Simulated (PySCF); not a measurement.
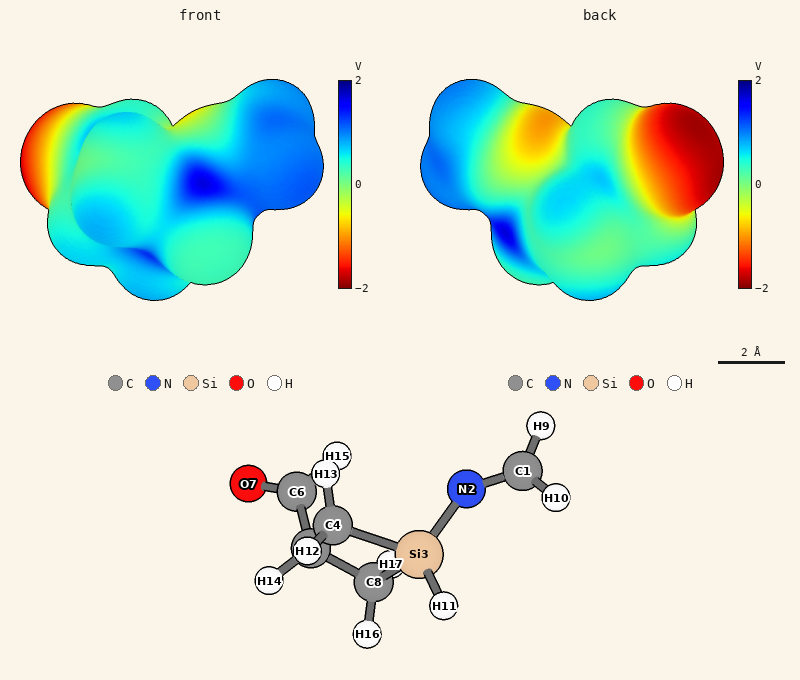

Figure. C$_{5}$H$_{9}$NOSi. The molecular electrostatic potential painted on the density surface at 0.002 e/bohr³, seen from the front and from behind; the colour scale runs from red (negative) to blue (positive). The bare structure is drawn below in the same view.

Geometry: GFN2-xTB.

Computed with PySCF, B3LYP/def2-SVPD, SCF density, gas phase.

```xyz
17

C     3.1485    0.1212    0.3264
N     1.9000    0.1315    0.3797
Si    0.6453   -0.6280   -0.5120
C    -0.7076   -1.2045    0.7022
C    -1.5962    0.0090    0.3456
C    -1.6693    0.9647    1.4892
O    -2.6699    1.4266    1.9653
C    -0.7560    0.6336   -0.7949
H     3.7121    0.7167    1.0397
H     3.7375   -0.4484   -0.3960
H     0.9493   -1.5250   -1.6318
H    -1.1874   -2.1427    0.4395
H    -0.4511   -1.2488    1.7579
H    -2.6047   -0.2679    0.0331
H    -0.6673    1.2379    1.8785
H    -1.2599    0.5519   -1.7533
H    -0.5302    1.6842   -0.6294
```

Where is the surface potential most negative and most positive?

Answer. The most negative region (about −1.9 V) lies over O7, the most positive (about +1.6 V) over Si3. O7 is a likely acceptor of a hydrogen bond.

How polar is the molecule by this calculation?

Answer. Its dipole moment is 4.90 D.

The TDDFT B3LYP/def2-SVPD run behind this (17 atoms in its input) took 1.8 min on one thread of AMD EPYC, with a peak memory of 0.94 GiB. The host was shared, so the time is rough.
